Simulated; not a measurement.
# Ga2O3 (Ga2O3): levels of theory

Aim: for Ga2O3 (Ga2O3), compare levels of theory.

Program: an electronic-structure code. Level of theory: DFT PBE, scalar-relativistic, plane waves, PAW, and further levels as typed in the inputs. These are calculated values, not measurements.

## Step 1: The structure to begin with

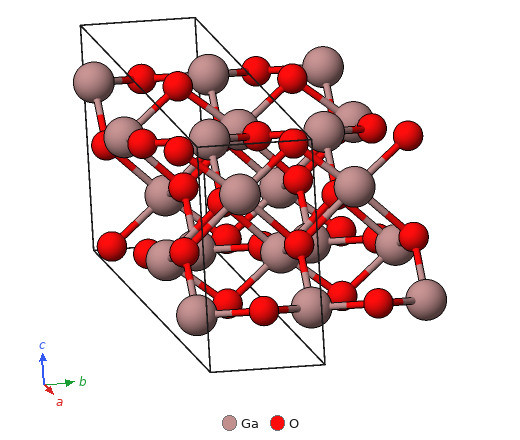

The starting structure, seen slightly off an axis (gallium pink, oxygen red). 1×2×1 cells are drawn. The cell drawn here is the conventional one.

Coordinates:

```xyz
10
Lattice="6.1070 -1.5186 0.0000 6.1070 1.5186 0.0000 -1.3860 0.0000 5.6300" Properties=species:S:1:pos:R:3 pbc="T T T"
Ga    0.0142    0.0000    4.4798
Ga   10.8138    0.0000    1.1502
Ga    7.6176    0.0000    1.7638
Ga    3.2104    0.0000    3.8662
O     1.9131    0.0000    0.6135
O     8.9149    0.0000    5.0165
O     1.3270    0.0000    3.1539
O     9.5010    0.0000    2.4761
O     5.7121    0.0000    1.4280
O     5.1160    0.0000    4.2020
```

## Step 2: Single point: Ga2O3 (Ga2O3), no spin

It takes the final geometry of an earlier run.

input.yaml

```yaml
crystal:
  lattice:
    - [6.107, -1.51855, 0.0]
    - [6.107, 1.51855, 0.0]
    - [-1.3859889, 0.0, 5.63000874]
  atoms:
    - { symbol: Ga, position: [0.091459866, 0.091459866, 0.7957077381] }
    - { symbol: Ga, position: [0.908540134, 0.908540134, 0.2042922619] }
    - { symbol: Ga, position: [0.6592288902, 0.6592288902, 0.3132795334] }
    - { symbol: Ga, position: [0.3407711098, 0.3407711098, 0.6867204666] }
    - { symbol: O, position: [0.1689990101, 0.1689990101, 0.1089626188] }
    - { symbol: O, position: [0.8310009899, 0.8310009899, 0.8910373812] }
    - { symbol: O, position: [0.1722131895, 0.1722131895, 0.5602008701] }
    - { symbol: O, position: [0.8277868105, 0.8277868105, 0.4397991299] }
    - { symbol: O, position: [0.4964456801, 0.4964456801, 0.2536350024] }
    - { symbol: O, position: [0.5035543199, 0.5035543199, 0.7463649976] }
scf:
  occupations: { method: fixed }
  n_extra_bands: 4
output:
  forces: true
  stress: true
  eigenvalues: true
kpoints:
  mp_grid: { grid: [6, 6, 4] }
hamiltonian:
  xc: pbe
```

Run with:

```sh
> dft run input.yaml --threads 8 --pin off --max-ram 18432MiB --backend cpu --events-out ev --progress --plain --runs-dir out
```

The program printed (excerpt; [...] marks lines left out):

```text
Warning: RAYON_NUM_THREADS=8 ignored (pool sized by the plan → 8); use --threads N
[...]
scf.n_extra_bands = 4 over 44 filled bands (N_el = 88.0): the run solves 48 bands
[...]
Pseudopotentials: kind: paw
Pseudopotential: Ga, paw, valence charge 13, recommended cutoff 420 eV (normal), Ga.paw
Pseudopotential: O, paw, valence charge 6, recommended cutoff 420 eV (normal), O.paw
Functional definition: PBE
[...]
Crystal: 10 atoms, lattice volume = 104.423 Å³
Basis set: ecut = 420 eV, 2037 PW (Γ), FFT grids on a1−a2, a2, a3, exchange–correlation on 48×90×80 points (8 copies of the dense FFT grid, shifted against one another)
Bands: 48, of which v1, the nominal top of the filled ones, is band 44 counted from 1 (43 counted from 0)
Symmetry: 4 space group operations
Space group: C2/m (ITA 12), of the structure as read, at distance tolerance 4.7e-5 Å
k-points: 47 of 144
[...]
SCF iter   1: F=—  HF=-18539.985595 eV  |F-HF|=—  |Δ(HF+E_count)|=         —  Δρ=1.06e-3  dr2=3.86e-4  ethr=1.77e-3  ⟨swp⟩=4.9  Hψ=7484  notcnv=0  defer=90
[...]
SCF iter   7: F=-18539.986914 eV  HF=-18539.986914 eV  |F-HF|=1.96e-9  |Δ(HF+E_count)|=   1.09e-7  Δρ=4.39e-6  dr2=2.03e-8  ethr=1.14e-10  ⟨swp⟩=7.5  Hψ=9721  notcnv=0
[...]
SCF converged after 7 iterations
Free energy (F): -18539.986914 eV
[...]
E sigma→0 (E₀):  -18539.986914 eV
Fermi energy:    8.217612 eV
[...]
--- Forces (eV/Å), atoms counted from 1 ---
  atom   1  Ga    -0.00017907     0.00000000    -0.00009734
  atom   2  Ga     0.00017907    -0.00000000     0.00009734
  atom   3  Ga    -0.00000004     0.00000000     0.00137814
  atom   4  Ga     0.00000004    -0.00000000    -0.00137814
  atom   5  O     -0.00071153    -0.00000000    -0.00023355
  atom   6  O      0.00071153     0.00000000     0.00023355
  atom   7  O     -0.00032079     0.00000000    -0.00090531
  atom   8  O      0.00032079    -0.00000000     0.00090531
[...]
--- Stress (GPa, compression-positive) ---
        8.029042       0.000000       0.159378
        0.000000       8.628564       0.000000
        0.159376       0.000000       8.505876
  P = ⅓ Tr σ = 8.3878 GPa (83.878 kbar)
--- Band table (eV; the first three rows and the last of 47) ---
[...]
```

It took 1 s on 8 threads of Intel Xeon 6975P-C (Granite Rapids), shared host; peak memory 0.71 GiB.

## Step 3: Single point: r2SCAN

It takes the final geometry of an earlier run.

input.yaml: that of step 2 with these lines changed.

```diff
@@ -26,2 +26,2 @@
 hamiltonian:
-  xc: pbe
+  xc: r2scan
```

Run with:

```sh
> dft run input.yaml --threads 8 --pin off --max-ram 18432MiB --backend cpu --events-out ev --progress --plain --runs-dir out
```

The program printed (excerpt; [...] marks lines left out):

```text
Warning: RAYON_NUM_THREADS=8 ignored (pool sized by the plan → 8); use --threads N
[...]
scf.n_extra_bands = 4 over 44 filled bands (N_el = 88.0): the run solves 48 bands
[...]
[... 1 set-up line as earlier in the session ...]
Pseudopotential: Ga, paw, valence charge 13, recommended cutoff 500 eV (meta_gga), Ga.paw
Pseudopotential: O, paw, valence charge 6, recommended cutoff 500 eV (meta_gga), O.paw
Functional definition: r2SCAN
[...]
Crystal: 10 atoms, lattice volume = 104.423 Å³
Basis set: ecut = 500 eV, 2661 PW (Γ), FFT grids on a1−a2, a2, a3, exchange–correlation on 96×192×180 points (64 copies of the dense FFT grid, shifted against one another)
Bands: 48, of which v1, the nominal top of the filled ones, is band 44 counted from 1 (43 counted from 0)
[... 2 set-up lines as earlier in the session ...]
k-points: 47 of 144
[...]
SCF converged after 8 iterations
Free energy (F): -18577.827124 eV
[...]
E sigma→0 (E₀):  -18577.827124 eV
Fermi energy:    7.765111 eV
[...]
--- Forces (eV/Å), atoms counted from 1 ---
  atom   1  Ga    -0.00140241    -0.00000000    -0.01297081
  atom   2  Ga     0.00140241     0.00000000     0.01297081
  atom   3  Ga     0.03754434     0.00000000     0.01476628
  atom   4  Ga    -0.03754434    -0.00000000    -0.01476628
  atom   5  O     -0.24281159    -0.00000000    -0.03408345
  atom   6  O      0.24281159     0.00000000     0.03408345
  atom   7  O     -0.00439999     0.00000000     0.05515220
  atom   8  O      0.00439999    -0.00000000    -0.05515220
[...]
--- Stress (GPa, compression-positive) ---
       -0.066607       0.000000      -0.038777
        0.000000      -0.243756       0.000000
       -0.038760       0.000000       0.511279
  P = ⅓ Tr σ = 0.0670 GPa (0.670 kbar)
--- Band table (eV; the first three rows and the last of 47) ---
[...]
```

Run time: 2.6 s. Hardware: 8 threads of Intel Xeon 6975P-C (Granite Rapids), shared host; peak memory 0.99 GiB.

## Step 4: Single point: HSE06

It takes the final geometry of an earlier run.

input.yaml: that of step 3 with these lines changed.

```diff
@@ -26,2 +26,2 @@
 hamiltonian:
-  xc: r2scan
+  xc: hse06
```

Run with:

```sh
> dft run input.yaml --threads 8 --pin off --max-ram 18432MiB --backend cpu --events-out ev --progress --plain --runs-dir out
```

The program printed (excerpt; [...] marks lines left out):

```text
Warning: output.stress: scf.convergence.dr2_threshold = 1e-7 eV (the SCF's general default) is looser than the 1e-9 eV advised for a printed stress (1e-10 eV for each atom of the cell: 10). What an SCF threshold leaves in a stress goes as its square root, and in the free energy as the [...]
Warning: output.stress: scf.exx.energy_threshold = 1e-6 eV is looser than the 1e-7 eV advised for a stress under a hybrid functional (1e-8 eV for each atom of the cell: 10). Every SCF of the exchange loop can meet its threshold on dr2 while the loop round them stops early: no threshold on [...]
Warning: RAYON_NUM_THREADS=8 ignored (pool sized by the plan → 8); use --threads N
[...]
scf.n_extra_bands = 4 over 44 filled bands (N_el = 88.0): the run solves 48 bands
[...]
[... 3 set-up lines as earlier in the session ...]
Functional definition: HSE06
[...]
davidson cushion auto → on  (no smearing: the cushion is to keep the highest requested band from converging to the state above it; pin scf.eigensolver.cushion to override)
[...]
hybrid outer 2: dexx = +3.487e-6 eV, tail = 7.27e-8 eV, Δε = 3.13e-3 eV (about 6.75e-5 eV left of the loop's levels), ΔF = 6.09e-3 eV/Å (tail 9.86e-4)
hybrid SCF converged: 2 outer / 13 inner (+2 warm-up), last move |dexx| = 3.49e-6 eV, tail = 7.27e-8 eV
Stability not checked: this state was not tested for a lower state beside it, because the functional holds exact exchange (a hybrid, or Hartree-Fock), whose exchange loop this test does not read (fock_operator; see scf.lower_state_search)
Free energy (F): -18541.420564 eV
Frozen-core exchange: fock
[...]
E sigma→0 (E₀):  -18541.420564 eV
Fermi energy:    6.921117 eV
[...]
--- Forces (eV/Å), atoms counted from 1 ---
  atom   1  Ga    -0.01536868    -0.00000000    -0.01389744
  atom   2  Ga     0.01536868     0.00000000     0.01389744
  atom   3  Ga     0.06005979     0.00000000     0.00773577
  atom   4  Ga    -0.06005979    -0.00000000    -0.00773577
  atom   5  O     -0.30985151    -0.00000000    -0.03793103
  atom   6  O      0.30985151     0.00000000     0.03793103
  atom   7  O     -0.00172457     0.00000000     0.07104672
  atom   8  O      0.00172457    -0.00000000    -0.07104672
[...]
--- Stress (GPa, compression-positive) ---
        0.195801       0.000000      -0.060192
        0.000000      -0.048427       0.000000
       -0.060192       0.000000       0.632166
  P = ⅓ Tr σ = 0.2598 GPa (2.598 kbar)
--- Band table (eV; the first three rows and the last of 47) ---
[...]
```

It took 42 s on 8 threads of Intel Xeon 6975P-C (Granite Rapids), shared host; peak memory 5.3 GiB.

## Step 5: Single point: HSE-type hybrid with exact-exchange share 0.32

It takes the final geometry of an earlier run.

input.yaml: that of step 4 with these lines changed.

```diff
@@ -26,2 +26,5 @@
 hamiltonian:
-  xc: hse06
+  xc:
+    exchange: pbe
+    correlation: pbe
+    exx: { coeff: 0.32, omega: 0.2079 }
```

Run with:

```sh
> dft run input.yaml --threads 8 --pin off --max-ram 18432MiB --backend cpu --events-out ev --progress --plain --runs-dir out
```

The program printed (excerpt; [...] marks lines left out):

```text
Warning: output.stress: scf.convergence.dr2_threshold = 1e-7 eV (the SCF's general default) is looser than the 1e-9 eV advised for a printed stress (1e-10 eV for each atom of the cell: 10). What an SCF threshold leaves in a stress goes as its square root, and in the free energy as the [...]
Warning: output.stress: scf.exx.energy_threshold = 1e-6 eV is looser than the 1e-7 eV advised for a stress under a hybrid functional (1e-8 eV for each atom of the cell: 10). Every SCF of the exchange loop can meet its threshold on dr2 while the loop round them stops early: no threshold on [...]
Warning: RAYON_NUM_THREADS=8 ignored (pool sized by the plan → 8); use --threads N
[...]
scf.n_extra_bands = 4 over 44 filled bands (N_el = 88.0): the run solves 48 bands
[...]
[... 3 set-up lines as earlier in the session ...]
Functional definition: unnamed
[...]
davidson cushion auto → on  (no smearing: the cushion is to keep the highest requested band from converging to the state above it; pin scf.eigensolver.cushion to override)
[...]
hybrid SCF converged: 3 outer / 15 inner (+2 warm-up), last move |dexx| = 1.38e-8 eV, tail = 7.56e-9 eV
Stability not checked: this state was not tested for a lower state beside it, because the functional holds exact exchange (a hybrid, or Hartree-Fock), whose exchange loop this test does not read (fock_operator; see scf.lower_state_search)
Free energy (F): -18541.981863 eV
Frozen-core exchange: fock
[...]
E sigma→0 (E₀):  -18541.981863 eV
Fermi energy:    6.551827 eV
[...]
--- Forces (eV/Å), atoms counted from 1 ---
  atom   1  Ga    -0.01926564    -0.00000000    -0.01796918
  atom   2  Ga     0.01926564     0.00000000     0.01796918
  atom   3  Ga     0.07550485     0.00000000     0.01000713
  atom   4  Ga    -0.07550485    -0.00000000    -0.01000713
  atom   5  O     -0.38965242    -0.00000000    -0.04718273
  atom   6  O      0.38965242     0.00000000     0.04718273
  atom   7  O     -0.00190775     0.00000000     0.08926811
  atom   8  O      0.00190775    -0.00000000    -0.08926811
[...]
--- Stress (GPa, compression-positive) ---
       -1.845517       0.000000      -0.120413
        0.000000      -2.298259      -0.000000
       -0.120413      -0.000000      -1.408896
  P = ⅓ Tr σ = -1.8509 GPa (-18.509 kbar)
--- Band table (eV; the first three rows and the last of 47) ---
[...]
```

Wall time 46 s (8 threads of Intel Xeon 6975P-C (Granite Rapids), shared host); peak memory 5.3 GiB.

## Step 6: Summary of results

| step | level | volume (Å³/atom) | pressure (GPa) | energy (eV) | gap on the mesh (eV) | time |
| --- | --- | --- | --- | --- | --- | --- |
| 2 | PBE | 10.44 | 8.4 | -18539.987 | 2.40 | 1 s |
| 3 | r2SCAN | 10.44 | 0.1 | -18577.827 | 3.06 | 2.6 s |
| 4 | HSE06 | 10.44 | 0.3 | -18541.421 | 4.21 | 42 s |
| 5 | HSE-type hybrid with exact-exchange share 0.32 | 10.44 | -1.9 | -18541.982 | 4.74 | 46 s |

Totals of different systems or levels have different zeros; only balanced differences at one level mean anything.

What this shows: The gap on the mesh runs from 2.40 eV with PBE to 4.74 eV with HSE-type hybrid with exact-exchange share 0.32.
